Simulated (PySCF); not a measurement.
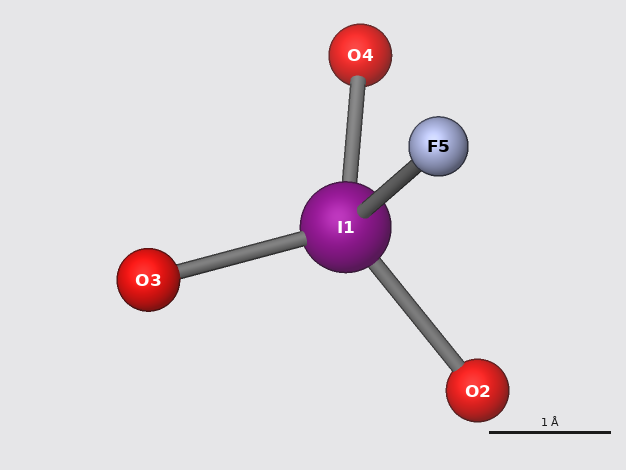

The view is orthographic, and the bar gives the scale. The geometry was computed by an optimisation with PBE0/def2-SVP with core potentials.

Give an XYZ file in the frame of the picture: x to the right, y up, z towards the viewer, origin at the mean of the atomic positions.

```xyz
5
IO3F
I   -0.07  -0.06  -0.15
O    1.03  -1.42  -0.52
O   -1.71  -0.50   0.40
O    0.05   1.37  -1.21
F    0.70   0.61   1.47
```

Cost: the calculation behind this (5 atoms in its input) needed 22 s (wall time) on 4 threads (processor not recorded).
